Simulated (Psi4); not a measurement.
**C2H3B (SMILES BC#C): MP2/def2-QZVPP (density fitting, density fitting for correlation, sweep point 6)**

Aim: the energy change on altering one bond length of C2H3B at MP2/def2-QZVPP (density fitting, density fitting for correlation, sweep point 6), from 2 runs. 

The results are computed with Psi4 1.11.

### 1 The system as given

The species is C2H3B (6 atoms), typed as a singlet with charge 0. As SMILES, `BC#C`. The shape is that of a PBE0-D4/def2-TZVP optimisation.

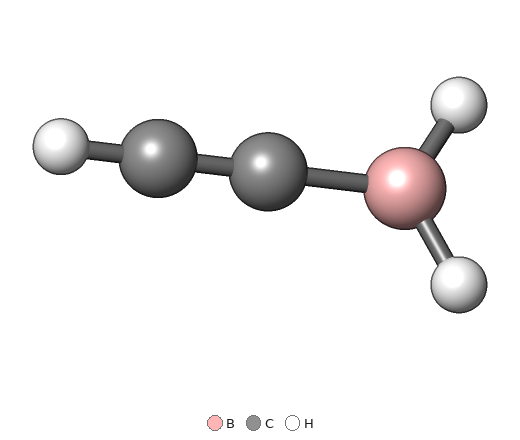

Viewed from a chosen angle; boron pink, carbon grey, hydrogen white.

### 2 The energy at MP2/def2-QZVPP (density fitting, density fitting for correlation, sweep point 6)

The input, c2h3b.dat:

```
memory 1600 MB

molecule mol {
  0 1
  B     -0.830400     0.647300    -0.394300
  C      0.278600    -0.224100     0.117900
  C      1.172700    -0.926600     0.530500
  H     -1.756200     0.156700    -0.965700
  H     -0.783300     1.828200    -0.228600
  H      1.960800    -1.545600     0.894000
  symmetry c1
}

set globals {
  basis           def2-QZVPP
  puream          true
  scf_type        df
  num_frozen_docc 3
}

result, w = energy("mp2", return_wfn=True)
print_variables()
```

Command:

```bash
$ psi4 c2h3b.dat c2h3b.out -n 1
```

c2h3b.out:

```text
Psi4 1.11 release

   => Loading Basis Set <=

    Name: DEF2-QZVPP
    Role: ORBITAL
    Keyword: BASIS

         ---------------------------------------------------------
                                   SCF
                              RHF Reference
                        1 Threads,   1525 MiB Core
         ---------------------------------------------------------

  ==> Geometry <==

    Molecular point group: c1
    Full point group: C1

    Geometry (in Angstrom), charge = 0, multiplicity = 1:

       Center              X                  Y                   Z               Mass
    ------------   -----------------  -----------------  -----------------  -----------------
         B           -1.032600427909     0.811351616235    -0.476786239547    11.009305360000
         C            0.076399572091    -0.060048383765     0.035413760453    12.000000000000
         C            0.970499572091    -0.762548383765     0.448013760453    12.000000000000
         H           -1.958400427909     0.320751616235    -1.048186239547     1.007825032230
         H           -0.985500427909     1.992251616235    -0.311086239547     1.007825032230
         H            1.758599572091    -1.381548383765     0.811513760453     1.007825032230

  Running in c1 symmetry.

[... 84 lines left out ...]
   @DF-RHF iter SAD:  -100.87165164109621   -1.00872e+02   0.00000e+00
[... 3 lines left out ...]
   @DF-RHF iter   4:  -102.13219549836180   -1.03053e-03   5.71052e-05 DIIS
[... 3 lines left out ...]
   @DF-RHF iter   8:  -102.13237656470274   -3.42692e-07   4.56440e-07 DIIS
[... 3 lines left out ...]
  Energy and wave function converged.
[... 32 lines left out ...]
    One-Electron Energy =                -228.6646119442246459
[... 17 lines left out ...]
 Dipole Y            :         -0.2884284            0.0994607           -0.1889677
[... 46 lines left out ...]
	 Same-Spin Energy          =      -0.0901308328837387 [Eh]
[... 8 lines left out ...]
	 SCS Same-Spin Energy      =      -0.0300436109612462 [Eh]
[... 13 lines left out ...]
  "CUSTOM SCS-MP2 TOTAL ENERGY"          =>    -102.562302561478
[... 19 lines left out ...]
  "SCS-MP2 TOTAL ENERGY"                 =>    -102.562302561478
[... 2 lines left out ...]
  Array Variable Map:
  ----------------------------------------------------------------------------
  "CURRENT DIPOLE"                       =>       0.240700393404 ... 0.110900452568 1 by 3
  "SCF DIPOLE"                           =>       0.240700393404 ... 0.110900452568 1 by 3
  "SCF TOTAL ENERGIES"                   =>    -100.871651641096 ... -102.132376635915 1 by 12

    Psi4 run time: 0:00:04.08
```

It took 5.1 s on 1 thread of AMD EPYC 7R43 (Zen 3), shared host; peak memory 0.53 GiB.

### 3 The distorted shape

The input, calc.in:

```
memory 1600 mb

molecule {
  0 1
  B     -1.384912     1.083009    -0.650406
  C      0.278600    -0.224100     0.117900
  C      1.172700    -0.926600     0.530500
  H     -2.310712     0.592409    -1.221806
  H     -1.337812     2.263909    -0.484706
  H      1.960800    -1.545600     0.894000
  symmetry c1
}

set globals {
  puream          true
  scf_type        df
  num_frozen_docc 3
}

e_tot, wfn = energy("mp2/def2-QZVPP", return_wfn=True)
print_variables()
```

Command:

```bash
$ psi4 -i calc.in -o calc.out -n 1
```

calc.out:

```text
Psi4 1.11 release

   => Loading Basis Set <=

    Name: DEF2-QZVPP
    Role: ORBITAL
    Keyword: BASIS

         ---------------------------------------------------------
                                   SCF
                              RHF Reference
                        1 Threads,   1525 MiB Core
         ---------------------------------------------------------

  ==> Geometry <==

    Molecular point group: c1
    Full point group: C1

    Geometry (in Angstrom), charge = 0, multiplicity = 1:

       Center              X                  Y                   Z               Mass
    ------------   -----------------  -----------------  -----------------  -----------------
         B           -1.397210611749     1.097844854597    -0.645184499174    11.009305360000
         C            0.266301388251    -0.209264145403     0.123121500826    12.000000000000
         C            1.160401388251    -0.911764145403     0.535721500826    12.000000000000
         H           -2.323010611749     0.607244854597    -1.216584499174     1.007825032230
         H           -1.350110611749     2.278744854597    -0.479484499174     1.007825032230
         H            1.948501388251    -1.530764145403     0.899221500826     1.007825032230

  Running in c1 symmetry.

[... 84 lines left out ...]
   @DF-RHF iter SAD:  -100.43338567427089   -1.00433e+02   0.00000e+00
[... 3 lines left out ...]
   @DF-RHF iter   4:  -102.02288750514924   -4.04226e-04   1.16922e-05 DIIS
[... 3 lines left out ...]
   @DF-RHF iter   8:  -102.02290046871629   -2.04376e-08   1.30867e-07 DIIS
[... 3 lines left out ...]
  Energy and wave function converged.
[... 32 lines left out ...]
    One-Electron Energy =                -216.9981621917760322
[... 17 lines left out ...]
 Dipole Y            :          0.3827405            0.2235170            0.6062575
[... 46 lines left out ...]
	 Same-Spin Energy          =      -0.0877111220574815 [Eh]
[... 8 lines left out ...]
	 SCS Same-Spin Energy      =      -0.0292370406858272 [Eh]
[... 13 lines left out ...]
  "CUSTOM SCS-MP2 TOTAL ENERGY"          =>    -102.456396636015
[... 19 lines left out ...]
  "SCS-MP2 TOTAL ENERGY"                 =>    -102.456396636015
[... 2 lines left out ...]
  Array Variable Map:
  ----------------------------------------------------------------------------
  "CURRENT DIPOLE"                       =>      -0.771368667166 ... -0.356511578278 1 by 3
  "SCF DIPOLE"                           =>      -0.771368667166 ... -0.356511578278 1 by 3
  "SCF TOTAL ENERGIES"                   =>    -100.433385674271 ... -102.022900474095 1 by 12

    Psi4 run time: 0:00:04.05
```

Run time: 5.1 s. Hardware: 1 thread of AMD EPYC 7R43 (Zen 3), shared host; peak memory 0.54 GiB.

### 4 Summary of results

Level: MP2/def2-QZVPP (density fitting, density fitting for correlation, sweep point 6), 3 core orbitals frozen.

```
                                                         quantity          value
                                        first shape: total energy  -102.55574 Eh
                 first shape: HOMO energy (Hartree–Fock orbitals)      -10.83 eV
                 first shape: LUMO energy (Hartree–Fock orbitals)        1.10 eV
               first shape: HOMO–LUMO gap (Hartree–Fock orbitals)       11.93 eV
         first shape: correlation energy (3 core orbitals frozen)     -423.4 mEh
                                    distorted shape: total energy  -102.44749 Eh
             distorted shape: HOMO energy (Hartree–Fock orbitals)      -10.21 eV
             distorted shape: LUMO energy (Hartree–Fock orbitals)        0.47 eV
           distorted shape: HOMO–LUMO gap (Hartree–Fock orbitals)       10.68 eV
     distorted shape: correlation energy (3 core orbitals frozen)     -424.6 mEh
energy change with the B1–C2 bond stretched from 1.501 to 2.251 Å       2.946 eV
```

One bond (distorted shape) is far stretched, which a spin-restricted single reference describes badly; perturbation theory on it can break down and give far too much correlation. With the B1–C2 bond stretched from 1.501 to 2.251 Å the energy rises by 2.95 eV (68 kcal/mol). The first shape isn't relaxed at this level, so the change isn't measured from a minimum. A restricted reference can't describe the breaking bond well at this length.
